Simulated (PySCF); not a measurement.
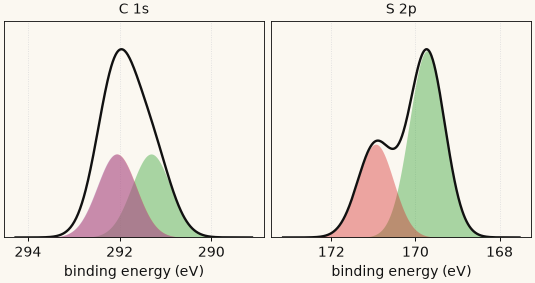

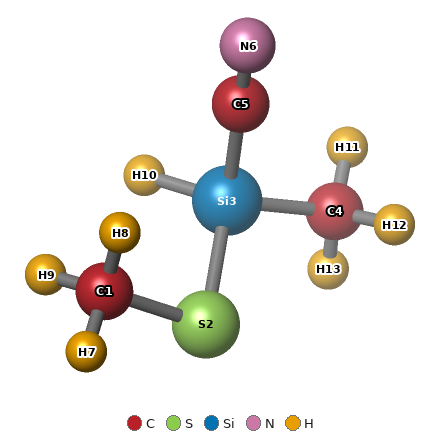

Simulated XPS of C₃H₇NSSi, SMILES CS[Si@H](C)C#N. Vertical core-electron binding energies by ΔSCF (SCAN, def2-TZVP on the ionised atom, pcseg-1 elsewhere, spin-free X2C; PySCF 2.14.0, at a PBE0-D3(BJ)/def2-SVP geometry (no frequency check)), gas phase, against the vacuum level. One atom of each kind was ionised; within a panel, areas follow the number of like atoms and 2j + 1 (2p levels are split by first-order spin-orbit coupling, an approximation), each panel is scaled alone, Gaussians of 1.0 eV full width. Only the regions named are shown. Lines closer than the width merge in the curve.

### Assign the components.

```
  level  atoms  binding energy (eV)
   C 1s     C1                292.1
   C 1s     C5                292.1
   C 1s     C4                291.3
S 2p1/2     S2                170.9
S 2p3/2     S2                169.7
```

### How large is the chemical shift across the C 1s region?

0.8 eV, from C4 at 291.3 eV to C1 at 292.1 eV.

Note: one conformer of a flexible molecule.

Cost: the PySCF run behind this (13 atoms in its input) took 55 s of wall time on one thread of Arm Neoverse V1, with a peak memory of 0.48 GiB. The host was shared with other jobs.
